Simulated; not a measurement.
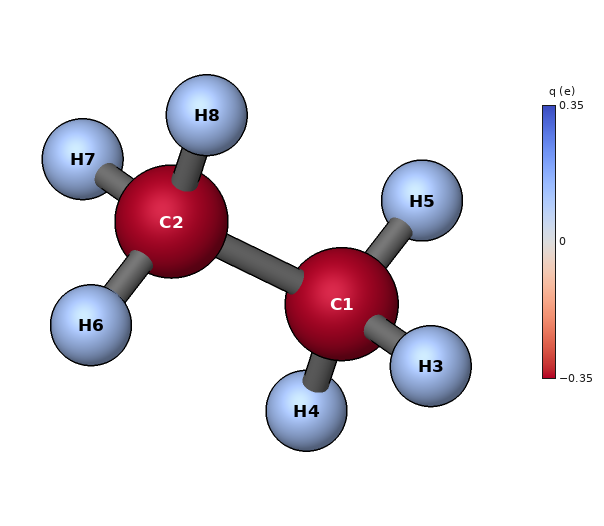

Atoms are coloured by their Mulliken charges. The computed structure is the end point of a PBE0-D4/def2-TZVP optimisation. Level of theory: RKS PBE0-D4/def2-TZVP.

List the Mulliken charges.

```csv
atom,value (e)
C1,−0.35
C2,−0.35
H3,0.12
H4,0.12
H5,0.12
H6,0.12
H7,0.12
H8,0.12
```

Mulliken values depend strongly on the basis set and can even reverse the polarity of a bond.

Time and hardware: a run of the PBE0-D4/def2-TZVP vibrational analysis behind this (8 atoms in its input) took 10 s on 8 threads of Intel Xeon 6975P-C. The host was shared, and the program was a development build.
